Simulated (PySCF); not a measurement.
C$_{3}$H$_{13}$NSi$_{2}$: excited-state calculation

- system: C$_{3}$H$_{13}$NSi$_{2}$, SMILES CC(C)N([SiH3])[SiH3]
- method: TDDFT PBE0/def2-SVPD, vertical, gas phase, core orbitals frozen in the response (PySCF 2.14.0)

The geometry comes from this level: GFN2-xTB.

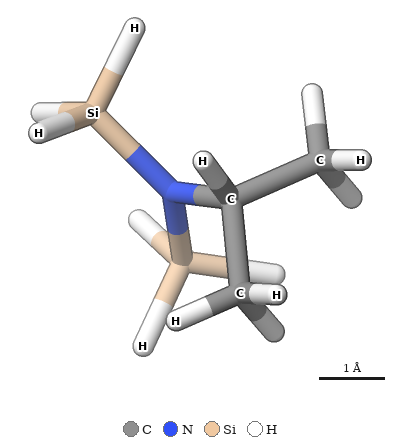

The structure as given in the input (stick view, seen at an oblique angle). Bond lengths as drawn: C–C 1.53 Å, C–H 1.09 to 1.10 Å, C–N 1.46 Å, H–Si 1.46 to 1.47 Å and N–Si 1.73 to 1.74 Å.

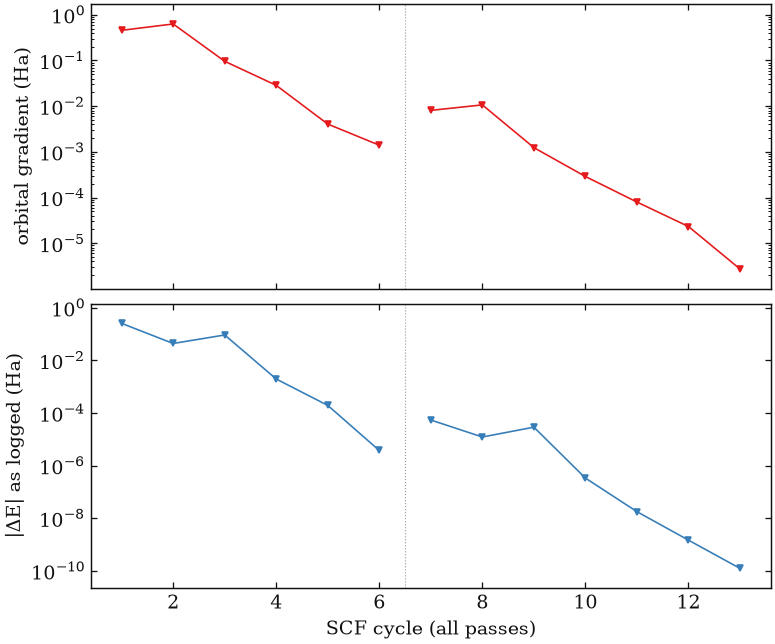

Convergence of the self-consistent field: orbital gradient and size of the energy change against the SCF cycle. The dotted line marks the change from a coarse to the final integration grid. The first 6 cycles use a coarse grid, the final grid takes over at cycle 7, and the field converges after 13 cycles in all.

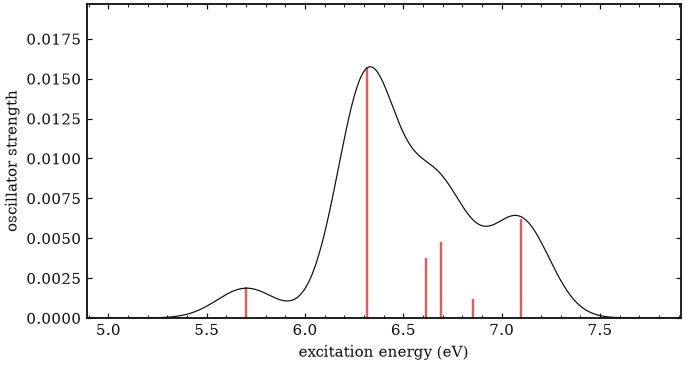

Computed excitations as sticks (degenerate states added up, dark ones marked on the axis), with a Gaussian envelope of 0.35 eV full width at half maximum, scaled to the tallest. Of the 6 states the lowest lies at 5.70 eV (f = 0.002); the strongest line is at 6.31 eV, or 196 nm (f = 0.016).

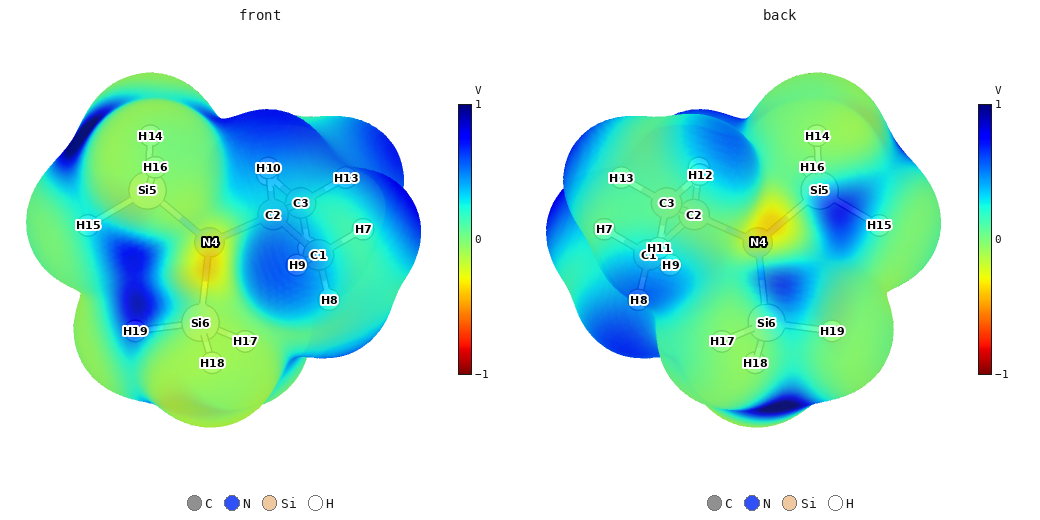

The molecular electrostatic potential painted on the density surface at 0.002 e/bohr³, seen face on and from behind; the colour scale runs from red (negative) to blue (positive). A positive charge is drawn to the negative regions and a negative charge to the positive ones.

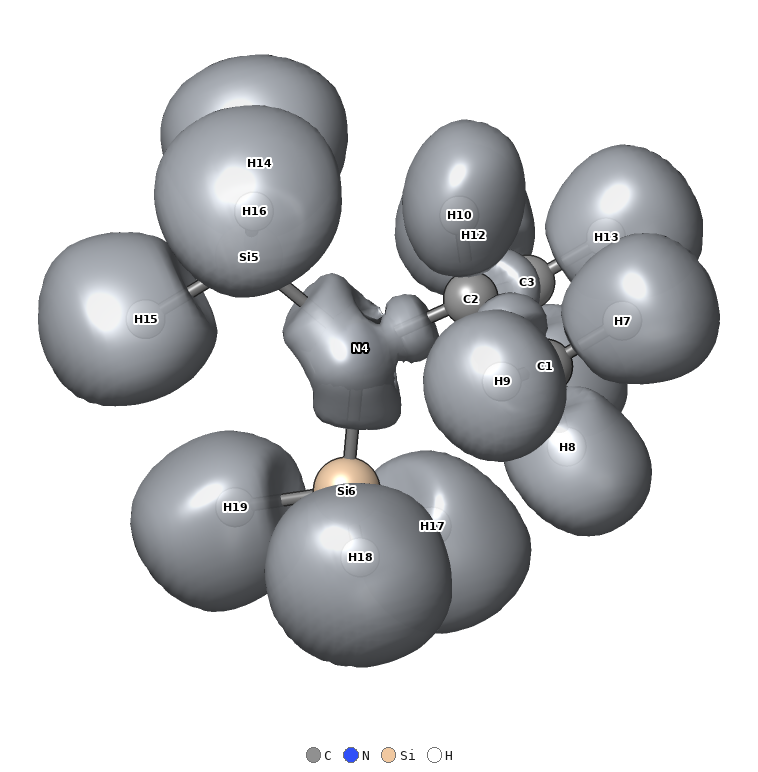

Isosurface of the electron localisation function at 0.75 (grey), seen face on. Core shells and regions of very low density are left out. C–C (1.53 Å): the ELF peaks at about 0.95 between the atoms (a covalent bond).

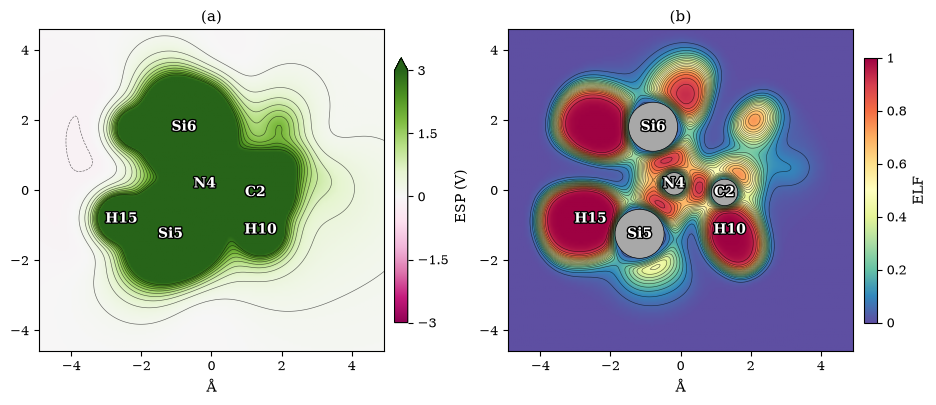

(a) electrostatic potential; (b) ELF on the plane of atoms N4, Si5 and H15. Grey discs, where drawn, cover atomic cores. The section cuts through C, N, Si and H sites. Si–N (1.73 Å): the ELF peaks at about 0.90 between the atoms (a shared but strongly polarised pair). Si–H (1.46 Å): the ELF climbs to about 1 towards the hydrogen. The potential has no marked negative region in this plane.

The input that produced these results follows, with the program's output.

### Input file
```
{"job": {"kind": "uv", "xc": "PBE0", "basis": "def2-SVPD", "nstates": 6, "ntriplets": 2}, "charge": 0, "multiplicity": 1}
C     -1.072686     1.010148     1.198904
C     -0.665288    -0.251531     0.444321
C     -1.683168    -0.589827    -0.643953
N      0.680133    -0.151878    -0.108341
Si     1.719647    -1.493290     0.250675
Si     1.147678     1.259145    -1.004839
H     -2.012711     0.846166     1.721922
H     -1.195382     1.842203     0.510439
H     -0.308354     1.270193     1.926974
H     -0.661705    -1.080415     1.164147
H     -1.759210     0.227017    -1.356169
H     -1.370666    -1.484326    -1.177241
H     -2.662844    -0.765316    -0.204999
H      1.102784    -2.730207    -0.248089
H      3.000684    -1.245017    -0.396357
H      1.875217    -1.598580     1.708196
H      0.056733     1.695129    -1.883273
H      1.493680     2.365705    -0.100866
H      2.305652     0.883930    -1.808914
```

The first line tells a small driver script what to run in PySCF; the rest is the geometry in Å.

Run as:
```bash
OMP_NUM_THREADS=1 python <driver script> task.json out
```

### The program's output
```
coarse grid: 15632 points
cycle   1  E = -754.9976543621  dE =  2.564e-01  |g| = 4.564e-01  |ddm| = 6.188e+00
cycle   2  E = -754.9535312424  dE =  4.412e-02  |g| = 6.281e-01  |ddm| = 1.590e+00
cycle   3  E = -755.0464543799  dE = -9.292e-02  |g| = 9.590e-02  |ddm| = 9.414e-01
cycle   4  E = -755.0484208413  dE = -1.966e-03  |g| = 2.850e-02  |ddm| = 1.876e-01
cycle   5  E = -755.0486160823  dE = -1.952e-04  |g| = 4.048e-03  |ddm| = 5.140e-02
cycle   6  E = -755.0486198509  dE = -3.769e-06  |g| = 1.398e-03  |ddm| = 1.236e-02
final grid: 138304 points
cycle   7  E = -755.1412918771  dE = -5.432e-05  |g| = 8.071e-03  |ddm| = 1.874e-01
cycle   8  E = -755.1412796041  dE =  1.227e-05  |g| = 1.065e-02  |ddm| = 2.824e-02
cycle   9  E = -755.1413086363  dE = -2.903e-05  |g| = 1.235e-03  |ddm| = 1.556e-02
cycle  10  E = -755.1413089730  dE = -3.367e-07  |g| = 2.884e-04  |ddm| = 2.039e-03
cycle  11  E = -755.1413089908  dE = -1.781e-08  |g| = 7.961e-05  |ddm| = 6.876e-04
cycle  12  E = -755.1413089922  dE = -1.472e-09  |g| = 2.319e-05  |ddm| = 2.036e-04
cycle  13  E = -755.1413089924  dE = -1.241e-10  |g| = 2.724e-06  |ddm| = 4.604e-05
converged SCF energy = -755.1413089924

Static polarisability (au): isotropic 96.306, principal 88.252 98.303 102.363

Singlet excitations
state   eV       nm        f      main configurations
  1   5.7015    217.5   0.00196   H->L 0.97
  2   6.3144    196.4   0.01575   H->L+1 0.93
  3   6.6128    187.5   0.00375   H->L+2 0.77, H->L+4 0.10
  4   6.6918    185.3   0.00478   H->L+3 0.80, H->L+2 0.11
  5   6.8563    180.8   0.00117   H->L+4 0.73, H->L+3 0.09
  6   7.0976    174.7   0.00622   H->L+5 0.74, H->L+6 0.09

Triplet excitations (Tamm-Dancoff, eV): 5.4699 6.1403
```

### Key numbers

- outcome: converged
- total energy: −755.141309 hartree
- HOMO: −6.78 eV
- LUMO: 0.23 eV
- dipole moment: 0.94 D
- mean polarisability: 96.31 a.u.
- lowest singlet excitation: 5.70 eV
- hardware: 1 CPU thread, shared host
- wall time: 45 s
- peak memory: 0.94 GiB

Hardware used: one thread of Arm Neoverse V1. The machine was shared with other jobs.
